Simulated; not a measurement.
# Single-point calculation of CuI₂

- system: CuI₂ (P6/mmm, 3 atoms in the cell)
- method: DFT PBE, scalar-relativistic, plane waves, PAW, spin-polarised

The structure was built on a prototype by a generator; it need not be a known phase. It belongs to a series of runs on one base structure; here: AlB2 type (P6/mmm, No. 191). Figures and captions count atoms from 1; the log counts them from 0 in places.

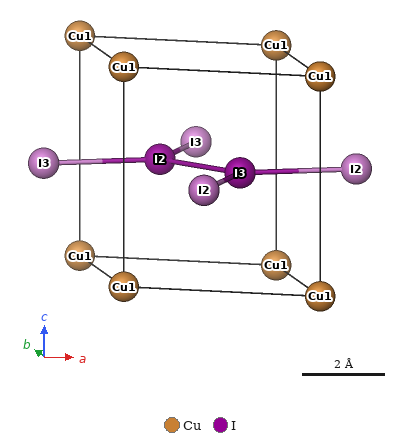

The input geometry (ball-and-stick view of the cell of the calculation, seen slightly off an axis; neighbours outside the cell are drawn fainter; atoms are numbered from 1 in the order of the input).

### Input file
```yaml
crystal:
  lattice:
    - [5.0316795334, 0.0, 0.0]
    - [-2.5158397667, 4.3575622997, 0.0]
    - [0.0, 0.0, 5.4328765727]
  atoms:
    - { symbol: Cu, position: [0.0, 0.0, 0.0], spin: 1.0 }
    - { symbol: I, position: [0.3333333333, 0.6666666667, 0.5] }
    - { symbol: I, position: [0.6666666667, 0.3333333333, 0.5] }
basis:
  ecutwfc: 420
kpoints:
  mp_grid: { grid: [6, 6, 4] }
hamiltonian:
  xc: pbe
scf:
  occupations: { method: gaussian, width: 0.1 }
  lower_state_search: "off"
output:
  forces: true
  stress: true
  eigenvalues: true
  populations: true
magnetization:
  spin_polarized: true
```

Run as:
```bash
dft run input.yaml --threads 1 --pin off --max-ram 2560MiB --backend cpu --events-out ev --progress --plain --runs-dir out
```

### Output
```
Engine: dft, x86_64-unknown-linux-gnu
Pseudopotentials: kind: paw
Pseudopotential: Cu, paw, valence charge 19, recommended cutoff 420 eV (normal), Cu.paw
Pseudopotential: I, paw, valence charge 17, recommended cutoff 420 eV (normal), I.paw
Functional definition: PBE
  parameter kappa = 0.804
  parameter beta = 0.06672455060314922
  exchange = pbe_x(kappa = kappa, mu = beta*pi^2/3)
  correlation = pbe_c(beta = beta)
Crystal: 3 atoms, lattice volume = 119.120 Å³
Basis set: ecut = 420 eV, 2317 PW (Γ), exchange–correlation on 72×72×80 points (8 copies of the dense FFT grid, shifted against one another)
Bands: 33, of which v1, the nominal top of the filled ones, is band 27 counted from 1 (26 counted from 0)
Symmetry: 24 space group operations
Space group: P6/mmm (ITA 191), of the structure as read, at distance tolerance 4.9e-5 Å
Magnetic group: BNS 191.233 (UNI 1463), of the structure as read, at distance tolerance 4.9e-5 Å
k-points: 21 of 144
Non-local potential: Cu, projectors of the file, l = 0: 3, l = 1: 2, l = 2: 3, l = 3: 1
Non-local potential: I, projectors of the file, l = 0: 2, l = 1: 2, l = 2: 2, l = 3: 2
PAW form: soft (Blöchl's): semilocal exchange-correlation on the pseudo side does not see the compensation charge
PAW one-centre angular grid: Cu, 590 points (default); XC on 64 Gauss nodes
PAW one-centre angular grid: I, 590 points (default); XC on 64 Gauss nodes
Initial density: superposition of atomic densities (chi_scale 0.1, normalization cell, long waves kept (reshape's long-wave potential 0.03 eV rms))
Starting moments: Σ|m| = 1 μB on 1 of 3 sites
Initial wavefunctions: pseudopotential atomic-orbital guess
Functional: x = pbe(κ = 0.804, μ = 0.2195149727645171), c = pbe(β = 0.06672455060314922)
SCF iter   1: F=—  HF=-21648.179818 eV  |F-HF|=—  |Δ(HF+E_count)|=         —  Δρ=6.39e-2 (↑2.73e-2 ↓6.39e-2)  dr2=7.27e0  dr2_m=1.98e0  M=0.109 μB ∫|m|=0.110 μB  β_m=0.30  ethr=3.10e-3  ⟨swp⟩=7.6  Hψ=6399  notcnv=0  defer=3
preconditioner: auto → none  [metal: Δε(μ)=0.041 eV  Ē_g=8.720 eV  σ=0.100 eV  W_gap=0.22  n_scr=22 (ndim 8)  ℏωp=17.0 eV  f_vac=0.181  D(μ)=3.63/eV (n_scr^D=22)  sad-step TF]
SCF iter   2: F=—  HF=-21647.336246 eV  |F-HF|=—  |Δ(HF+E_count)|=   8.44e-1  Δρ=3.41e-2 (↑2.92e-2 ↓3.41e-2)  dr2=2.17e0  dr2_m=9.71e-1  M=0.195 μB ∫|m|=0.195 μB  β_m=0.30  ethr=3.10e-3  ⟨swp⟩=3.0  Hψ=2364  notcnv=0  defer=70
SCF iter   3: F=—  HF=-21646.927982 eV  |F-HF|=—  |Δ(HF+E_count)|=   4.08e-1  Δρ=2.40e-2 (↑1.95e-2 ↓2.40e-2)  dr2=5.38e-2  dr2_m=5.07e-1  M=0.174 μB ∫|m|=0.174 μB  β_m=0.30  ethr=3.10e-3  ⟨swp⟩=3.0  Hψ=2038  notcnv=0  defer=71
SCF iter   4: F=—  HF=-21646.943645 eV  |F-HF|=—  |Δ(HF+E_count)|=   1.57e-2  Δρ=1.61e-2 (↑1.56e-2 ↓1.61e-2)  dr2=1.01e-2  dr2_m=2.70e-1  M=0.168 μB ∫|m|=0.168 μB  β_m=0.30  ethr=1.01e-4  ⟨swp⟩=2.7  Hψ=2180  notcnv=0  defer=58
SCF iter   5: F=—  HF=-21646.962211 eV  |F-HF|=—  |Δ(HF+E_count)|=   1.86e-2  Δρ=1.26e-2 (↑1.26e-2 ↓1.02e-2)  dr2=4.47e-3  dr2_m=1.42e-1  M=0.165 μB ∫|m|=0.165 μB  β_m=0.30  ethr=1.91e-5  ⟨swp⟩=2.0  Hψ=2497  notcnv=0  defer=58
SCF iter   6: F=—  HF=-21646.973073 eV  |F-HF|=—  |Δ(HF+E_count)|=   1.09e-2  Δρ=9.28e-3 (↑9.28e-3 ↓7.60e-3)  dr2=2.68e-3  dr2_m=7.78e-2  M=0.163 μB ∫|m|=0.163 μB  β_m=0.30  ethr=8.44e-6  ⟨swp⟩=2.0  Hψ=1752  notcnv=0  defer=59
SCF iter   7: F=—  HF=-21646.977765 eV  |F-HF|=—  |Δ(HF+E_count)|=   4.69e-3  Δρ=6.56e-3 (↑6.56e-3 ↓5.96e-3)  dr2=3.56e-4  dr2_m=4.28e-2  M=0.162 μB ∫|m|=0.163 μB  β_m=0.30  ethr=5.05e-6  ⟨swp⟩=1.9  Hψ=1639  notcnv=0  defer=59
Mixer restart at iter 7: flushing history
spin-set hold released at iteration 7 (site moments contracting): the magnetisation degrees of freedom join the quasi-Newton model from the next iteration; the mixer history was flushed
SCF iter   8: F=—  HF=-21646.980022 eV  |F-HF|=—  |Δ(HF+E_count)|=   2.26e-3  Δρ=4.69e-3 (↑4.69e-3 ↓4.63e-3)  dr2=1.01e-5  dr2_m=2.37e-2  M=0.164 μB ∫|m|=0.164 μB  β_m=0.65  ethr=6.72e-7  ⟨swp⟩=2.0  Hψ=1924  notcnv=0  defer=59
SCF iter   9: F=—  HF=-21646.986085 eV  |F-HF|=—  |Δ(HF+E_count)|=   6.06e-3  Δρ=2.05e-3 (↑2.05e-3 ↓1.85e-3)  dr2=1.43e-2  dr2_m=4.53e-5  M=0.184 μB ∫|m|=0.197 μB  β_m=0.43  ethr=1.91e-8  ⟨swp⟩=4.2  Hψ=3685  notcnv=0  defer=59
SCF iter  10: F=—  HF=-21646.983080 eV  |F-HF|=—  |Δ(HF+E_count)|=   3.00e-3  Δρ=2.14e-4 (↑2.02e-4 ↓2.14e-4)  dr2=3.08e-5  dr2_m=3.75e-5  M=0.182 μB ∫|m|=0.196 μB  β_m=0.58  ethr=1.91e-8  ⟨swp⟩=4.4  Hψ=3965  notcnv=0  defer=59
SCF iter  11: F=—  HF=-21646.983196 eV  |F-HF|=—  |Δ(HF+E_count)|=   1.16e-4  Δρ=1.84e-4 (↑1.70e-4 ↓1.84e-4)  dr2=3.60e-6  dr2_m=3.33e-5  M=0.194 μB ∫|m|=0.208 μB  β_m=0.79  ethr=1.91e-8  ⟨swp⟩=2.0  Hψ=2257  notcnv=0  defer=59
SCF iter  12: F=—  HF=-21646.983471 eV  |F-HF|=—  |Δ(HF+E_count)|=   2.75e-4  Δρ=1.53e-4 (↑1.30e-4 ↓1.53e-4)  dr2=1.04e-5  dr2_m=2.15e-5  M=0.219 μB ∫|m|=0.237 μB  β_m=0.89  ethr=6.80e-9  ⟨swp⟩=3.0  Hψ=2830  notcnv=0  defer=59
SCF iter  13: F=—  HF=-21646.983601 eV  |F-HF|=—  |Δ(HF+E_count)|=   1.30e-4  Δρ=1.37e-4 (↑1.37e-4 ↓9.09e-5)  dr2=6.43e-6  dr2_m=1.34e-5  M=0.233 μB ∫|m|=0.253 μB  β_m=0.95  ethr=6.80e-9  ⟨swp⟩=3.0  Hψ=2730  notcnv=0  defer=59
SCF iter  14: F=—  HF=-21646.983767 eV  |F-HF|=—  |Δ(HF+E_count)|=   1.66e-4  Δρ=4.82e-5 (↑3.94e-5 ↓4.82e-5)  dr2=5.27e-6  dr2_m=8.14e-7  M=0.279 μB ∫|m|=0.307 μB  β_m=0.80  ethr=6.80e-9  ⟨swp⟩=3.5  Hψ=2959  notcnv=0  defer=59
SCF iter  15: F=—  HF=-21646.983770 eV  |F-HF|=—  |Δ(HF+E_count)|=   3.04e-6  Δρ=1.24e-5 (↑9.56e-6 ↓1.24e-5)  dr2=1.59e-7  dr2_m=8.89e-8  M=0.274 μB ∫|m|=0.301 μB  β_m=0.90  ethr=6.80e-9  ⟨swp⟩=2.5  Hψ=2479  notcnv=0  defer=59
iter 16 did not close the SCF: its close was put off for a magnetic moment that had not settled (scf_convergence_deferred on its scf_iter line)
SCF iter  16: F=-21646.983771 eV  HF=-21646.983771 eV  |F-HF|=9.01e-9  |Δ(HF+E_count)|=   3.85e-7  Δρ=2.06e-6 (↑2.06e-6 ↓1.85e-6)  dr2=3.23e-9  dr2_m=3.60e-9  M=0.272 μB ∫|m|=0.298 μB  β_m=0.90  ethr=1.89e-10  ⟨swp⟩=13.4  Hψ=7396  notcnv=0
iter 17 did not close the SCF: its close was put off for a magnetic moment that had not settled (scf_convergence_deferred on its scf_iter line)
SCF iter  17: F=-21646.983771 eV  HF=-21646.983771 eV  |F-HF|=1.30e-9  |Δ(HF+E_count)|=   4.73e-8  Δρ=5.83e-7 (↑5.78e-7 ↓5.83e-7)  dr2=8.34e-12  dr2_m=3.67e-10  M=0.272 μB ∫|m|=0.299 μB  β_m=0.95  ethr=6.10e-12  ⟨swp⟩=2.0  Hψ=4597  notcnv=0
SCF iter  18: F=-21646.983771 eV  HF=-21646.983771 eV  |F-HF|=7.28e-12  |Δ(HF+E_count)|=   5.35e-9  Δρ=5.96e-8 (↑4.10e-8 ↓5.96e-8)  dr2=2.77e-12  dr2_m=2.31e-12  M=0.272 μB ∫|m|=0.299 μB  ethr=1.00e-12  ⟨swp⟩=1.6  Hψ=4600  notcnv=0
SCF 1 converged in 18 iterations: F = -21646.983771 eV  dr2 = 2.77e-12
  greatest PAW one-centre occupation: 1.000 electrons in one spin orbital (limit 2), on the Cu atom at site 0 (counted from 0), in its partial waves of l = 0
```

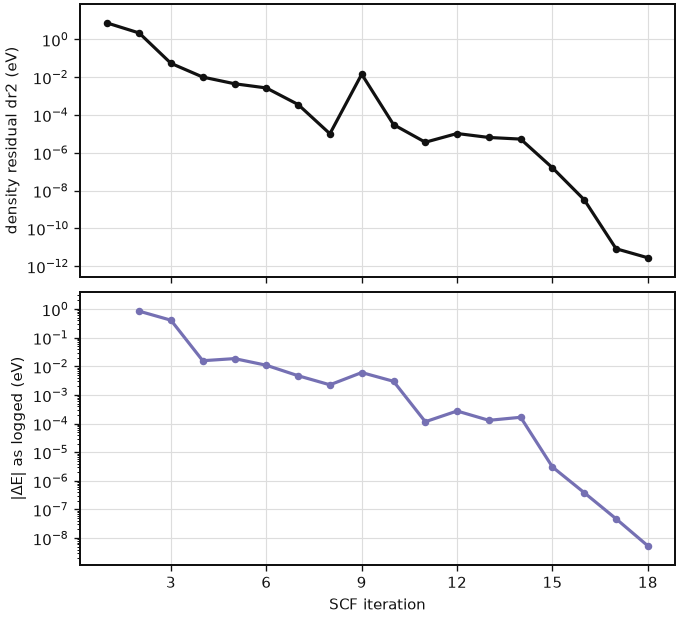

Convergence of the self-consistent field: density residual dr2 and size of the energy change against the SCF iteration. The residual falls unevenly and jumps up by a factor of two or more 2 times on the way down.

```
SCF converged after 18 iterations
Magnetization: 0.2724 μB (26.6362 up, 26.3638 down)
Absolute magnetization: 0.2953 μB (∫|ρ↑−ρ↓|, with the PAW one-centre terms)
Spin contamination: 0.0020 ħ² per cell (⟨S²⟩ above its minimum at these occupations)
Per-site moments (μB) at R_I (Å): [(0.19004967090290073, 1.640604512438759), (0.010583710262531437, 1.1983296324074117), (0.010583710262531278, 1.1983296324074117)]
Free energy (F): -21646.983771 eV
Harris-Foulkes:  -21646.983771 eV  (|F-HF|=7.28e-12)
Internal energy: -21646.970145 eV  (E = F + TS)
E sigma→0 (E₀):  -21646.976958 eV
Entropy (-TS):   -0.013626 eV (-4.542 meV/atom)
Fermi energy:    5.365833 eV
--- Per-component energies (eV) ---
  E_band       = -1361.041526
  E_kinetic    = 680.999844
  E_local      = -10189.702647  (includes V_loc(G=0)·N_el)
  E_nonlocal   = 227.419341
  E_hartree    = 4800.676914
  E_xc         = -341.718378
  E_vxc        = -366.985464  (∫ρ·V_xc dr)
  E_paw        = -11310.798093  (= ΣΔE_a)
  E_vpaw       = -1314.126554  (= ΣTr[D̂ρ^β])
  E_aug_tail   = 0.000276  (compensation charges beyond the density's cutoff)
  E_ewald      = -5513.847402
  E_smearing   = -0.013626  (= −TS)
  E_closure    = 0.000000  (closes the sum)
  Σ components = -21646.983771   (vs F -21646.983771, Δ=0.00e0)
--- Forces (eV/Å), atoms counted from 1 ---
  atom   1  Cu     0.00000000    -0.00000000     0.00000000
  atom   2  I      0.00000000    -0.00000000    -0.00000000
  atom   3  I     -0.00000000     0.00000000     0.00000000
  max |Σ_I F_I| component: 4.63e-18 eV/Å
--- Stress (GPa, compression-positive) ---
        8.571353       0.000000       0.000000
       -0.000000       8.571353       0.000000
       -0.000000       0.000000      -3.258087
  P = ⅓ Tr σ = 4.6282 GPa (46.282 kbar)
--- Band table (eV; the first three rows and the last of 42) ---
  k-point 0 ↑: bands = ["-105.3578", "-62.8037", "-62.7939", "-62.7939", "-40.5812", "-40.5812", "-40.5470", "-40.5470", "-40.4045", "-40.4045", "-40.3878", "-40.3878", "-40.3620", "-40.3242", "-9.6798", "-5.8687", "0.1077", "0.1077", "1.1767", "4.1493", "4.1562", "4.1562", "4.2782", "4.2782", "4.2931", "4.2974", "4.2974", "4.4776", "10.0437", "11.2226", "11.5896", "11.5896", "12.2510"]
  k-point 1 ↑: bands = ["-105.3579", "-62.8037", "-62.7939", "-62.7939", "-40.5812", "-40.5812", "-40.5470", "-40.5470", "-40.4045", "-40.4045", "-40.3878", "-40.3878", "-40.3620", "-40.3242", "-9.6721", "-5.8642", "0.1189", "0.1189", "0.8221", "3.9616", "3.9616", "4.2517", "4.2837", "4.2837", "4.3882", "4.5382", "4.5382", "5.0017", "9.4632", "10.8958", "10.8958", "10.9688", "11.6727"]
  k-point 2 ↑: bands = ["-105.3579", "-62.8037", "-62.7939", "-62.7939", "-40.5812", "-40.5812", "-40.5470", "-40.5470", "-40.4045", "-40.4045", "-40.3878", "-40.3878", "-40.3620", "-40.3242", "-9.6643", "-5.8596", "0.1303", "0.1303", "0.5493", "3.8737", "3.8737", "4.2698", "4.2698", "4.2742", "4.3026", "4.6957", "4.6957", "5.9487", "8.3778", "10.4165", "10.4165", "11.3050", "11.3050"]
  k-point 20 ↓: bands = ["-105.3673", "-62.8068", "-62.7991", "-62.7991", "-40.5975", "-40.5644", "-40.5644", "-40.5271", "-40.4039", "-40.3941", "-40.3941", "-40.3842", "-40.3387", "-40.3387", "-8.2090", "-8.2090", "-0.9161", "2.2129", "2.2129", "3.1139", "3.1139", "4.3406", "4.3818", "4.3818", "4.3830", "4.3830", "5.0235", "7.3986", "8.3841", "10.0064", "10.0064", "12.4321", "13.6619"]
--- Löwdin populations: 3 sites ---
  site symbol       q [e]    m [muB]
     0     Cu     18.8719     0.2475
     1      I     16.9754     0.0091
     2      I     16.9754     0.0091
  spilling = 0.003346 (of n_electrons = 53.000000)
```

### File populations.tsv
```
# site	symbol	l	j	q_up	q_dn
# orbitals = lowdin
# n_electrons = 53.000000
# spilling = 0.003346
0	Cu	0_3S	-	0.999995	0.999992
0	Cu	0_4S	-	0.575567	0.327875
0	Cu	1_3P	-	2.999997	2.999995
0	Cu	2_3D	-	4.984154	4.984343
1	I	0_5S	-	0.996802	0.996815
1	I	1_5P	-	2.495550	2.486465
1	I	2_4D	-	4.999877	4.999872
2	I	0_5S	-	0.996802	0.996815
2	I	1_5P	-	2.495550	2.486465
2	I	2_4D	-	4.999877	4.999872
```

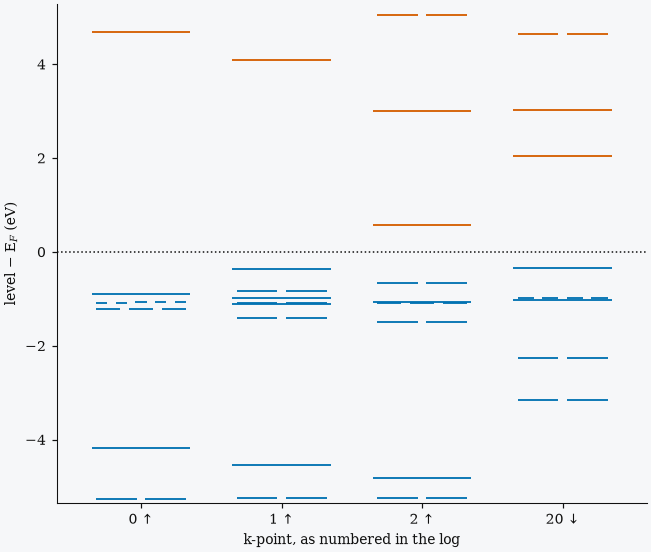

Kohn–Sham levels near the Fermi level (dotted) at the few k-points that the log prints; levels within 0.02 eV of each other stand side by side. The system is metallic on the full mesh.

### Summary

| quantity | value |
| --- | --- |
| outcome | converged |
| space group (tolerance 0.01 Å) | P6/mmm (191) |
| electrons treated | 53 |
| free energy | −21646.9838 eV |
| Fermi energy | 5.366 eV |
| gap on the k-point mesh | none (metallic) |
| net moment of the cell | 0.27 μB |
| integrated absolute moment | 0.30 μB |
| pressure | 4.63 GPa |
| largest force (length of the vector) | under 0.001 eV/Å |
| hardware | 1 thread of INTEL XEON PLATINUM @ 2.30GHz (Emerald Rapids), 24 GiB of memory available, shared host |
| wall time | 11 s |
| peak memory | 0.49 GiB |
